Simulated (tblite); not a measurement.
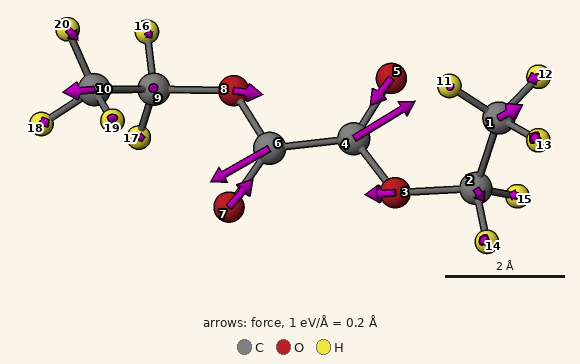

Starting geometry of C6H10O4 with the computed forces as purple arrows. Style: ball-and-stick. Shown at a tilt.

Level of theory: GFN2-xTB geometry optimisation, gas phase in tblite. 

### What follows when this structure is relaxed?

It isn't relaxed: the largest force vector, on C4, is 6.15 eV/Å. The final displacements have little in common with the starting forces (cosine between the two patterns 0.15). The energy falls by 1.475 eV in 113 geometry steps. The largest move after the best rigid fit is that of H12, 1.21 Å. Largest moves by element: H 1.21 Å, O 0.85 Å, C 0.37 Å. Among the contacts that change: C4–C6 1.461 → 1.543 Å, C4–O5 1.261 → 1.201 Å, C6–O8 1.376 → 1.321 Å, C1–H13 1.138 → 1.086 Å. Bond angles that change, for instance: O3–C4–C6 122.7° → 110.2°, O3–C4–O5 116.7° → 126.3°, C2–O3–C4 126.5° → 117.4°. Groups turn about C9–C10 by about 40°, C1–C2 by about 40°, C4–C6 by about 40°.
